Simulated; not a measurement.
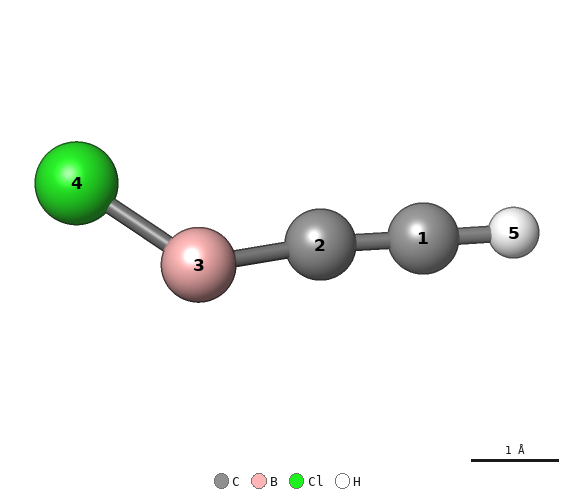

Orthographic view with a scale bar. State: neutral, doublet. The computed structure is the end point of a PBE0-D4/def2-TZVP optimisation. No frequency run is at hand to confirm it as a minimum.

Reconstruct the coordinates (Å) as seen: x to the right, y up, z towards the viewer, origin at the mean of the atomic positions.

```xyz
5
C2HBCl
C    1.35  -0.07  -0.21
C    0.16  -0.14   0.04
B   -1.24  -0.37   0.41
Cl  -2.65   0.57   0.18
H    2.39   0.00  -0.43
```

Timing: the PBE0-D4/def2-TZVP run behind this (5 atoms in its input) took 28 s of wall time on 2 threads of Arm Neoverse V1. The host was shared, and the program was a development build.
